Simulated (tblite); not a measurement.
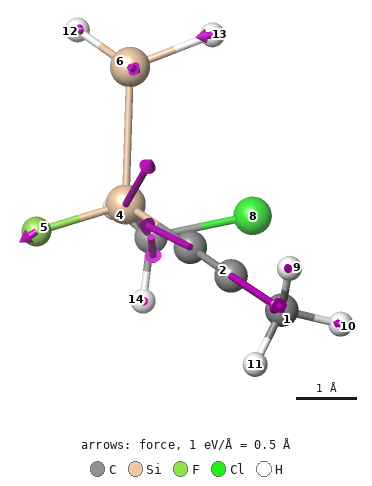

Starting geometry of C$_{4}$H$_{7}$ClFSi$_{2}$ (multiplicity 2) with the computed forces as purple arrows. The picture is a ball-and-stick view, seen from a free direction.

Theory: tblite, GFN2-xTB geometry optimisation, gas phase. 

### What follows when this structure is relaxed?

It isn't relaxed: the largest force vector, on a C atom, is 3.11 eV/Å. The final displacements have little in common with the starting forces (cosine between the two patterns 0.12). Over 156 geometry steps the energy falls by 8.73 kcal/mol. The largest move after the best rigid fit is that of an H atom, 2.12 Å. By element the largest moves are H 2.12 Å, Cl 0.73 Å, Si 0.46 Å, C 0.22 Å, F 0.21 Å. Some distances before and after: C–Si 1.836 → 1.920 Å, Si–Si 2.318 → 2.272 Å, C–Si 1.886 → 1.848 Å, H–Si 1.501 → 1.467 Å. Among the angles between lasting bonds that change: C–Si–Si 109.0° → 125.2°, C–Si–C 114.7° → 106.0°, Si–Si–H 111.2° → 119.3°. Among other motions, groups turn about Si–Si by about 115°, C–Si by about 30°. The run took 1.6 s on 1 thread of Arm Neoverse V1, with other jobs on the host.
